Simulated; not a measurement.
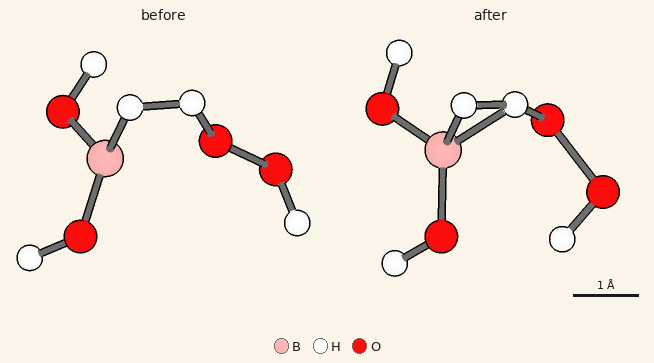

The structure of BH5O4 before (left) and after (right) a constrained relaxation, at one scale.

A ball-and-stick model, seen face on.

The reaction that was planned forms B1–O6, H2–H5 and breaks B1–H2, H5–O6 (atoms numbered from 1 in input order).

The calculation used RKS PBE0-D4/def2-SVP. Set-up: held fixed: the distance between atoms 1 (B) and 6 (O), the distance between atoms 2 (H) and 5 (H), the distance between atoms 1 (B) and 2 (H), the distance between atoms 5 (H) and 6 (O), counting from 1; force threshold 0.08 eV/Å; at most 120 steps.

Q: What changed between the two?

A: An H atom moves most after the best rigid fit: 1.05 Å. By element the largest moves are H 1.05 Å, O 0.70 Å, B 0.22 Å. Some distances before and after: B–H 1.967 → 1.523 Å, O–O 1.455 → 1.418 Å, B–O 1.341 → 1.369 Å, H–O 0.967 → 0.976 Å. Bond angles that change, for instance: B–O–H 115.0° → 111.4°. The optimiser took 19 steps.

The PBE0-D4/def2-SVP run behind this (10 atoms in its input) needed 23 s on 4 threads (processor not recorded). The program was a development build.
